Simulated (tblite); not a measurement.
# Run report: C$_{10}$H$_{19}$NSi, geometry relaxation

System: C$_{10}$H$_{19}$NSi, SMILES [SiH3]NC12CC3CC(CC(C3)C1)C2.
Method: GFN2-xTB geometry optimisation, gas phase (tblite 0.8.0).

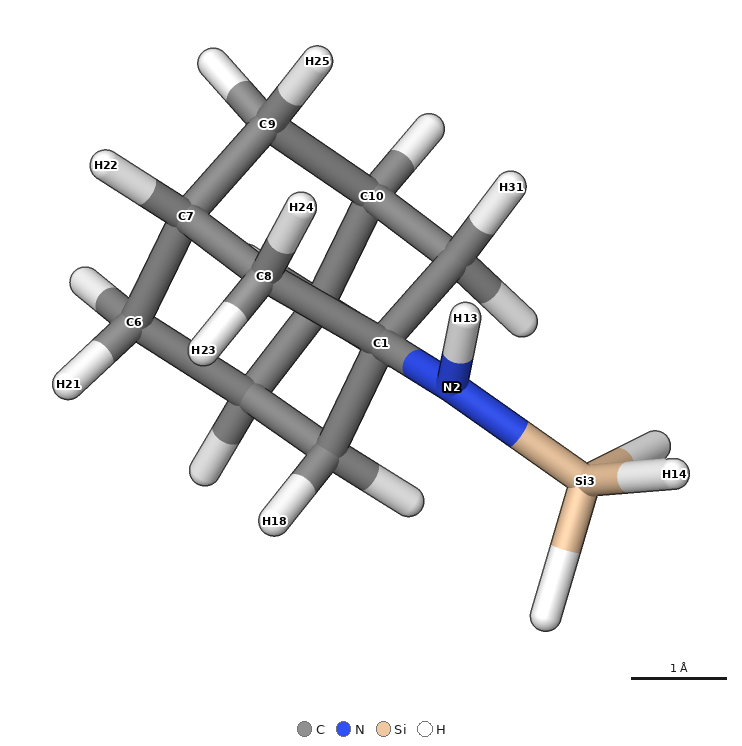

Fig. 1: The structure as given in the input (stick view, seen at a tilt; atoms are numbered from 1 in the order of the input). Bond lengths as drawn: C–C 1.48 to 1.54 Å, C–H 1.08 to 1.14 Å, C–N 1.44 Å, H–N 1.03 Å, H–Si 1.47 to 1.49 Å and N–Si 1.77 Å.

## Results in brief

- outcome: converged
- total energy: −975.6000 eV
- hardware: 1 CPU thread, shared host
- wall time: 21 s
- peak memory: 0.18 GiB

## Input
```
{"job": {"kind": "relax", "xc": "GFN2-xTB", "basis": "xTB"}, "charge": 0, "multiplicity": 1}
C      0.835307     0.262247     0.240387
N      2.203979     0.590786     0.541819
Si     3.410524    -0.529635    -0.095621
C      0.424564    -1.092839     0.798645
C     -1.023197    -1.258730     0.543056
C     -1.899211    -0.213210     1.243783
C     -1.460802     1.143721     0.720983
C     -0.003378     1.292227     1.012712
C     -1.667087     1.296612    -0.761770
C     -0.984760     0.151028    -1.493234
C     -1.382513    -1.186482    -0.902086
C      0.526113     0.262938    -1.217132
H      2.422051     1.587232     0.417130
H      4.693735     0.172717    -0.214835
H      3.083286    -1.131048    -1.415049
H      3.590973    -1.665562     0.854888
H      0.976899    -1.860378     0.266897
H      0.644983    -1.192608     1.880748
H     -1.426021    -2.247590     0.937122
H     -2.935782    -0.414677     0.941968
H     -1.841105    -0.298086     2.325501
H     -2.006719     1.948983     1.267858
H      0.115024     1.061417     2.098600
H      0.409520     2.283175     0.742146
H     -1.166818     2.196005    -1.127550
H     -2.729518     1.384654    -1.047908
H     -1.187452     0.227199    -2.581261
H     -0.973951    -2.027438    -1.497132
H     -2.517461    -1.193762    -0.971318
H      0.975933    -0.660438    -1.634083
H      0.944510     1.138919    -1.745348
```

The first line tells a small driver script what to run in tblite; the rest is the geometry in Å.

Command:
```bash
OMP_NUM_THREADS=1 python <driver script> task.json out
```

## The program's output
```
step      E/eV     max force
  0    -974.82811    2.863
  1    -975.14833    0.762
  2    -975.21066    0.621
  3    -975.30007    0.645
  4    -975.34893    0.449
  5    -975.38632    0.373
  6    -975.40504    0.337
  7    -975.41921    0.240
  8    -975.43117    0.214
  9    -975.44513    0.281
 10    -975.46173    0.355
 11    -975.48085    0.363
 12    -975.49881    0.264
 13    -975.51211    0.191
 14    -975.52174    0.181
 15    -975.53103    0.205
 16    -975.53945    0.151
 17    -975.54544    0.145
 18    -975.54954    0.133
 19    -975.55274    0.125
 20    -975.55554    0.108
 21    -975.55802    0.108
 22    -975.56016    0.078
 23    -975.56211    0.092
 24    -975.56397    0.088
 25    -975.56565    0.082
 26    -975.56702    0.071
 27    -975.56813    0.064
 28    -975.56915    0.070
 29    -975.57019    0.059
 30    -975.57129    0.072
 31    -975.57243    0.074
 32    -975.57355    0.075
 33    -975.57461    0.063
 34    -975.57574    0.068
 35    -975.57716    0.066
 36    -975.57897    0.103
 37    -975.58084    0.093
 38    -975.58222    0.075
 39    -975.58310    0.071
 40    -975.58386    0.064
 41    -975.58479    0.074
 42    -975.58587    0.057
 43    -975.58689    0.068
 44    -975.58770    0.055
 45    -975.58841    0.060
 46    -975.58912    0.052
 47    -975.58984    0.055
 48    -975.59053    0.058
 49    -975.59120    0.060
 50    -975.59183    0.061
 51    -975.59235    0.053
 52    -975.59276    0.054
 53    -975.59315    0.054
 54    -975.59362    0.052
 55    -975.59413    0.049
 56    -975.59457    0.044
 57    -975.59490    0.042
 58    -975.59519    0.043
 59    -975.59556    0.050
 60    -975.59599    0.048
 61    -975.59635    0.041
 62    -975.59662    0.031
 63    -975.59684    0.039
 64    -975.59708    0.038
 65    -975.59730    0.029
 66    -975.59746    0.025
 67    -975.59758    0.021
 68    -975.59767    0.023
 69    -975.59776    0.024
 70    -975.59783    0.014
 71    -975.59789    0.014
 72    -975.59794    0.015
 73    -975.59800    0.015
 74    -975.59807    0.016
 75    -975.59815    0.016
 76    -975.59822    0.018
 77    -975.59828    0.016
 78    -975.59834    0.018
 79    -975.59838    0.015
 80    -975.59841    0.012
 81    -975.59844    0.012
 82    -975.59847    0.011
 83    -975.59850    0.012
 84    -975.59853    0.014
 85    -975.59857    0.014
 86    -975.59862    0.017
 87    -975.59868    0.018
 88    -975.59876    0.016
 89    -975.59883    0.016
 90    -975.59889    0.015
 91    -975.59894    0.015
 92    -975.59899    0.013
 93    -975.59904    0.012
 94    -975.59908    0.013
 95    -975.59912    0.010
 96    -975.59915    0.009
 97    -975.59917    0.009
 98    -975.59919    0.010
 99    -975.59922    0.010
100    -975.59924    0.010
101    -975.59926    0.010
102    -975.59928    0.010
103    -975.59930    0.010
104    -975.59932    0.009
105    -975.59934    0.008
106    -975.59936    0.009
107    -975.59938    0.012
108    -975.59941    0.013
109    -975.59944    0.011
110    -975.59947    0.012
111    -975.59950    0.013
112    -975.59954    0.013
113    -975.59958    0.012
114    -975.59961    0.009
115    -975.59963    0.010
116    -975.59965    0.010
117    -975.59968    0.009
118    -975.59970    0.009
119    -975.59972    0.009
120    -975.59975    0.010
121    -975.59979    0.012
122    -975.59983    0.013
123    -975.59986    0.010
124    -975.59989    0.009
125    -975.59992    0.009
126    -975.59995    0.010
127    -975.59998    0.010
128    -975.60000    0.009
129    -975.60001    0.007
```

## Trajectory as extended XYZ (Å, eV, eV/Å), 3 of the 27 frames kept, from step=0 to step=129
```
31
Properties=species:S:1:pos:R:3:forces:R:3 step=0 energy=-974.82811
C     0.8353    0.2622    0.2404   -0.4990   0.7350   1.5700
N     2.2040    0.5908    0.5418    1.6670  -0.8310  -0.7580
Si    3.4105   -0.5296   -0.0956   -0.0240   0.1610   0.5220
C     0.4246   -1.0928    0.7986    1.0700  -0.1890   0.5100
C    -1.0232   -1.2587    0.5431   -2.1880  -1.4190   1.1800
C    -1.8992   -0.2132    1.2438   -0.1850  -0.1090  -0.5490
C    -1.4608    1.1437    0.7210   -0.8320   0.9510   0.7140
C    -0.0034    1.2922    1.0127    0.9110   0.0930   0.6390
C    -1.6671    1.2966   -0.7618   -0.4890   0.1390  -0.9200
C    -0.9848    0.1510   -1.4932    0.8590   0.0830   0.1100
C    -1.3825   -1.1865   -0.9021   -1.8850  -0.2010  -1.5330
C     0.5261    0.2629   -1.2171   -0.1430  -0.2500  -1.8420
H     2.4221    1.5872    0.4171   -0.2750  -0.6750   0.0300
H     4.6937    0.1727   -0.2148   -0.1990   0.0700   0.0160
H     3.0833   -1.1310   -1.4150    0.1610   0.1370   0.2360
H     3.5910   -1.6656    0.8549   -0.1820   0.3690  -0.2150
H     0.9769   -1.8604    0.2669    0.1720  -0.3170   0.0390
H     0.6450   -1.1926    1.8807    0.0380   0.1900  -0.5310
H    -1.4260   -2.2476    0.9371    0.7710   0.5820  -0.3320
H    -2.9358   -0.4147    0.9420    0.0670   0.1400   0.2500
H    -1.8411   -0.2981    2.3255    0.1490   0.1730   0.0860
H    -2.0067    1.9490    1.2679    0.1050  -0.3280  -0.3000
H     0.1150    1.0614    2.0986    0.3680   0.6160  -0.6290
H     0.4095    2.2832    0.7421   -0.4640  -0.1980   0.4330
H    -1.1668    2.1960   -1.1275   -0.1770   0.2910   0.2050
H    -2.7295    1.3847   -1.0479    0.2540  -0.1980   0.2210
H    -1.1875    0.2272   -2.5813    0.0960  -0.2100   0.4720
H    -0.9740   -2.0274   -1.4971   -0.1900   0.3920   0.3020
H    -2.5175   -1.1938   -0.9713    1.0460  -0.5540  -0.1060
H     0.9759   -0.6604   -1.6341    0.0140   0.6220  -0.1210
H     0.9445    1.1389   -1.7453   -0.0160  -0.2660   0.3010
31
Properties=species:S:1:pos:R:3:forces:R:3 step=65 energy=-975.59730
C     0.8307    0.2718    0.1718   -0.0010   0.0090  -0.0010
N     2.2536    0.4633    0.3832   -0.0160   0.0080  -0.0210
Si    3.4995   -0.6808    0.0886   -0.0190   0.0150   0.0060
C     0.4075   -1.0996    0.6943   -0.0040   0.0120  -0.0060
C    -1.0983   -1.2869    0.5179   -0.0060  -0.0030   0.0020
C    -1.8451   -0.2036    1.2935   -0.0030   0.0040  -0.0050
C    -1.4417    1.1681    0.7568    0.0270   0.0030   0.0100
C     0.0634    1.3579    0.9374    0.0250   0.0000   0.0040
C    -1.7928    1.2657   -0.7269    0.0040  -0.0070   0.0070
C    -1.0429    0.1795   -1.4964    0.0060  -0.0060  -0.0050
C    -1.4494   -1.1945   -0.9664   -0.0030   0.0000   0.0020
C     0.4618    0.3728   -1.3157    0.0040  -0.0030  -0.0030
H     2.5031    1.4310    0.2366    0.0010  -0.0080   0.0000
H     4.7261    0.0794    0.3115    0.0240   0.0120   0.0010
H     3.5187   -1.2514   -1.2696    0.0090  -0.0160   0.0000
H     3.3704   -1.7829    1.0441    0.0040   0.0020   0.0020
H     0.9431   -1.8751    0.1440   -0.0010   0.0010   0.0140
H     0.6849   -1.1781    1.7472   -0.0060  -0.0190  -0.0140
H    -1.3865   -2.2729    0.8991    0.0030  -0.0050   0.0080
H    -2.9230   -0.3444    1.1870   -0.0060   0.0010   0.0000
H    -1.5986   -0.2724    2.3556   -0.0170  -0.0020  -0.0050
H    -1.9728    1.9510    1.3107   -0.0030  -0.0070   0.0000
H     0.3290    1.3066    1.9956   -0.0030  -0.0060  -0.0010
H     0.3610    2.3427    0.5654   -0.0020  -0.0010   0.0070
H    -1.5163    2.2511   -1.1094   -0.0120  -0.0040  -0.0030
H    -2.8691    1.1414   -0.8639   -0.0110   0.0060   0.0010
H    -1.2926    0.2478   -2.5615    0.0030   0.0070  -0.0080
H    -0.9257   -1.9780   -1.5194   -0.0030   0.0130  -0.0030
H    -2.5223   -1.3450   -1.1085    0.0050   0.0050   0.0130
H     1.0118   -0.3882   -1.8731    0.0020  -0.0090   0.0010
H     0.7641    1.3510   -1.6997    0.0000  -0.0010  -0.0020
31
Properties=species:S:1:pos:R:3:forces:R:3 step=129 energy=-975.60001
C     0.8317    0.2740    0.1469    0.0020  -0.0030   0.0010
N     2.2558    0.4730    0.3346    0.0020   0.0010   0.0030
Si    3.5071   -0.6859    0.1506    0.0010   0.0000   0.0010
C     0.4169   -1.1026    0.6614   -0.0020  -0.0010   0.0010
C    -1.0907   -1.2916    0.4984    0.0000   0.0020   0.0020
C    -1.8333   -0.2180    1.2921    0.0010   0.0020   0.0000
C    -1.4337    1.1603    0.7690    0.0010  -0.0010   0.0000
C     0.0728    1.3494    0.9356    0.0020  -0.0010  -0.0010
C    -1.8027    1.2737   -0.7095   -0.0030  -0.0010   0.0010
C    -1.0613    0.1967   -1.5005    0.0000   0.0000   0.0010
C    -1.4618   -1.1828   -0.9800    0.0030   0.0010   0.0020
C     0.4455    0.3861   -1.3354    0.0020   0.0000   0.0010
H     2.5060    1.4295    0.1302   -0.0020   0.0040   0.0000
H     4.7303    0.1015    0.2926    0.0020  -0.0030  -0.0030
H     3.5282   -1.3930   -1.1423    0.0010   0.0020   0.0020
H     3.3899   -1.6885    1.2119   -0.0010  -0.0010   0.0010
H     0.9505   -1.8734    0.1025   -0.0040   0.0030  -0.0040
H     0.7017   -1.1930    1.7111   -0.0030   0.0030   0.0000
H    -1.3712   -2.2825    0.8735   -0.0010   0.0030  -0.0020
H    -2.9120   -0.3576    1.1893    0.0030   0.0000  -0.0020
H    -1.5837   -0.2999    2.3522   -0.0010   0.0000  -0.0010
H    -1.9606    1.9354    1.3376    0.0010  -0.0030   0.0000
H     0.3495    1.2817    1.9899    0.0020  -0.0020  -0.0010
H     0.3658    2.3397    0.5760   -0.0010   0.0010   0.0000
H    -1.5357    2.2641   -1.0860    0.0050  -0.0030   0.0020
H    -2.8807    1.1489   -0.8335   -0.0040   0.0000  -0.0020
H    -1.3225    0.2779   -2.5621   -0.0030  -0.0010   0.0000
H    -0.9473   -1.9594   -1.5503   -0.0010   0.0000  -0.0020
H    -2.5370   -1.3298   -1.1060    0.0040  -0.0010   0.0000
H     0.9887   -0.3726   -1.9033    0.0000  -0.0020   0.0010
H     0.7456    1.3661   -1.7166   -0.0040   0.0020  -0.0010
```

Hardware: one thread of Intel Xeon at 2.5 GHz. The machine was shared with other jobs.
